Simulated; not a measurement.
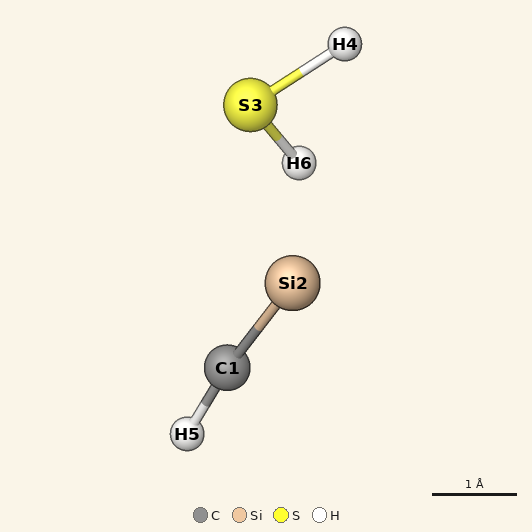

The atoms are numbered. The species is neutral and a spin doublet. The computed structure is the end point of a PBE-D4/def2-SVP optimisation. No frequency run is at hand to confirm it as a minimum.

Give these bond angles: Si2–C1–H5, H4–S3–H6.

| angle | degrees |
| --- | --- |
| Si2–C1–H5 | 169.5 |
| H4–S3–H6 | 92.0 |

Run time: the run behind this (6 atoms in its input) took 22 s of wall time on 2 threads of Arm Neoverse V2. The host was shared with other jobs. The program was a development build.
